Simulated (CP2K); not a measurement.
**C2H2BN (SMILES B[C]C#N): AM1**

What is the vertical ionisation energy of C2H2BN at AM1? 

The calculation is run with CP2K 2026.2.

2 further runs of the same task are left out: 1 that didn't finish, 1 set aside as unsound or not needed.

### Step 1. The molecule

The species is C2H2BN (6 atoms), meant as a triplet with charge 0. SMILES: `B[C]C#N`. The shape is that of a GFN2-xTB optimisation.

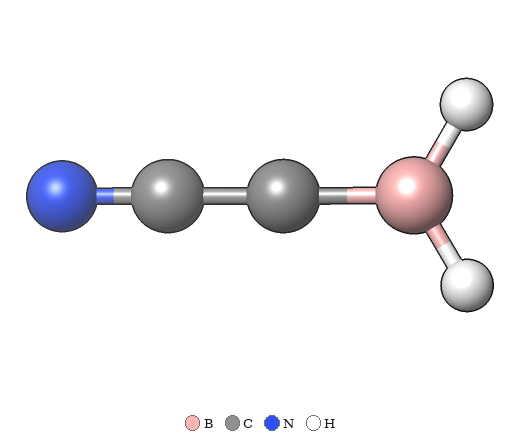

The structure, seen from a chosen angle (boron pink, carbon grey, nitrogen blue, hydrogen white).

### Step 2. A single-point energy at AM1

molecule.inp

```
&global
    project_name molecule
    run_type ENERGY
    print_level MEDIUM
&end

&force_eval
    method QS
    &dft
        charge 0
        multiplicity 3
        unrestricted_kohn_sham T
        &qs
            method AM1
            eps_default 1.0E-10
            &se
                &coulomb
                    cutoff [angstrom] 50
                    rc_range [angstrom] 0
                &end
                &exchange
                    cutoff [angstrom] 50
                    rc_range [angstrom] 0
                &end
            &end
        &end
        &poisson
            periodic NONE
            poisson_solver ANALYTIC
        &end
        &scf
            scf_guess ATOMIC
            eps_scf 1.0E-06
            max_scf 100
            &diagonalization
                algorithm STANDARD
            &end
            &mixing
                method DIRECT_P_MIXING
                alpha 0.4
            &end
        &end
        ! extra output
        &print
            &moments
                periodic F
                reference COM
                max_moment 1
            &end
            &mo ON
                energies T
                occupation_numbers T
                ndigits 6
                &each
                    qs_scf 0
                &end
                add_last NUMERIC
            &end
            &hirshfeld OFF
            &end
        &end
    &end
    ! atoms, cell and kinds
    &subsys
        &cell
            abc [angstrom] 12.4 14.1 11.9
            periodic NONE
        &end
        &coord
            B     -0.573930     0.997560    -0.188130
            C      0.149480    -0.256980     0.044000
            C      0.788000    -1.365760     0.256030
            N      1.370220    -2.382130     0.449290
            H     -0.992760     1.252310    -1.252840
            H     -0.741000     1.755000     0.691650
        &end
        &topology
            &center_coordinates
            &end
        &end
    &end
&end
```

Started as:

```
$ OMP_NUM_THREADS=1 cp2k.psmp -i molecule.inp > molecule.out 2>&1
```

What it wrote:

```text
CP2K| version string:                                       CP2K version 2026.2
[...]
 GLOBAL| Method name                                                        CP2K
[...]
 GLOBAL| Run type                                                         ENERGY
[...]
                             - Atoms:                                          6
[...]
                             - Spherical basis functions:                     18
[...]
 Number of electrons:                                                         10
[...]
     1 P_Mix/Diag. 0.40E+00    0.0     0.42331771       -15.0235018992 -1.50E+01
[...]
    18 DIIS/Diag.  0.42E-06    0.0     0.00000077       -20.4300064553 -2.66E-11
  *** SCF run converged in    18 steps ***
  Core-core repulsion energy [eV]:                            808.24363939024727
  Core Hamiltonian energy [eV]:                              -852.58120903089218
  Two-electron integral energy [eV]:                        -1023.18235641434649
  Electronic energy [eV]:                                   -1364.17238723806554
  Total energy [eV]:                                         -555.92874784781816
  Atomic reference energy [eV]:                               560.67379700269260
  Heat of formation [kcal/mol]:                               109.42344167029171
[...]
 SE_DIPOLE| Moment [Debye]          1.11702928      -1.94490716       0.36671826
 SE_DIPOLE| Derivative [a.u.]       0.00000000       0.00000000       0.00000000
 ENERGY| Total FORCE_EVAL ( QS ) energy [hartree]            -20.430006455326712
[...]
```

Wall time 1.9 s (1 thread of AMD EPYC, shared host); peak memory 0.18 GiB.

### Step 3. The doublet cation, same level

gas.inp

```
&GLOBAL
  PROJECT gas
  RUN_TYPE ENERGY
  PRINT_LEVEL MEDIUM
&END GLOBAL
&FORCE_EVAL
  METHOD QS
  &DFT
    CHARGE 1
    MULTIPLICITY 2
    UKS T
    &QS
      METHOD AM1
      EPS_DEFAULT 1.0E-10
      &SE
        &COULOMB
          CUTOFF [angstrom] 50
          RC_RANGE [angstrom] 0
        &END COULOMB
        &EXCHANGE
          CUTOFF [angstrom] 50
          RC_RANGE [angstrom] 0
        &END EXCHANGE
      &END SE
    &END QS
    &POISSON
      PERIODIC NONE
      POISSON_SOLVER ANALYTIC
    &END POISSON
    &SCF
      SCF_GUESS ATOMIC
      EPS_SCF 1.0E-06
      MAX_SCF 80
      &DIAGONALIZATION
        ALGORITHM STANDARD
      &END DIAGONALIZATION
      &MIXING
        METHOD DIRECT_P_MIXING
        ALPHA 0.4
      &END MIXING
    &END SCF
    &PRINT
      &MOMENTS
        PERIODIC F
        REFERENCE COM
        MAX_MOMENT 1
      &END MOMENTS
      &MO ON
        ENERGIES T
        OCCUPATION_NUMBERS T
        NDIGITS 6
        &EACH
          QS_SCF 0
        &END EACH
        ADD_LAST NUMERIC
      &END MO
      &HIRSHFELD OFF
      &END HIRSHFELD
    &END PRINT
  &END DFT
  &SUBSYS
    &CELL
      ABC 12.4 14.1 11.9
      PERIODIC NONE
    &END CELL
    &COORD
      B     -0.573930     0.997560    -0.188130
      C      0.149480    -0.256980     0.044000
      C      0.788000    -1.365760     0.256030
      N      1.370220    -2.382130     0.449290
      H     -0.992760     1.252310    -1.252840
      H     -0.741000     1.755000     0.691650
    &END COORD
    &TOPOLOGY
      &CENTER_COORDINATES
      &END CENTER_COORDINATES
    &END TOPOLOGY
  &END SUBSYS
&END FORCE_EVAL
```

Started as:

```
$ OMP_NUM_THREADS=1 cp2k.psmp -i gas.inp > gas.out 2>&1
```

What it wrote:

```text
CP2K| version string:                                       CP2K version 2026.2
[...]
 GLOBAL| Method name                                                        CP2K
[...]
 GLOBAL| Run type                                                         ENERGY
[...]
                             - Atoms:                                          6
[...]
                             - Spherical basis functions:                     18
[...]
 Number of electrons:                                                          9
[...]
     1 P_Mix/Diag. 0.40E+00    0.0     0.41267532       -14.6107801790 -1.46E+01
[...]
    22 DIIS/Diag.  0.21E-06    0.0     0.00000077       -20.0764207605 -2.34E-11
  *** SCF run converged in    22 steps ***
  Core-core repulsion energy [eV]:                            808.24363939024727
  Core Hamiltonian energy [eV]:                              -816.55350246832313
  Two-electron integral energy [eV]:                        -1075.99465740075357
  Electronic energy [eV]:                                   -1354.55083116869991
  Total energy [eV]:                                         -546.30719177845276
  Atomic reference energy [eV]:                               560.67379700269260
  Heat of formation [kcal/mol]:                               331.30181320457473
[...]
 SE_DIPOLE| Moment [Debye]          2.08860071      -3.62847600       0.68312855
 SE_DIPOLE| Derivative [a.u.]       0.00000000       0.00000000       0.00000000
 ENERGY| Total FORCE_EVAL ( QS ) energy [hartree]            -20.076420760454113
[...]
```

Run time: 1.7 s. Hardware: 1 thread of AMD EPYC, shared host; peak memory 0.18 GiB.

### Step 4. Outcome

At AM1:

| quantity | value |
| --- | --- |
| triplet C2H2BN: total energy | -20.43001 Eh |
| triplet C2H2BN: dipole moment | 2.27 D |
| triplet C2H2BN: HOMO energy (highest over α and β) | -10.02 eV |
| triplet C2H2BN: heat of formation | 109.4 kcal/mol |
| doublet cation: total energy | -20.07642 Eh |
| doublet cation: HOMO energy (highest over α and β) | -17.53 eV |
| doublet cation: heat of formation | 331.3 kcal/mol |
| vertical ionisation energy (to the doublet cation) | 9.622 eV |

In words: The vertical ionisation energy comes to 9.62 eV (222 kcal/mol).
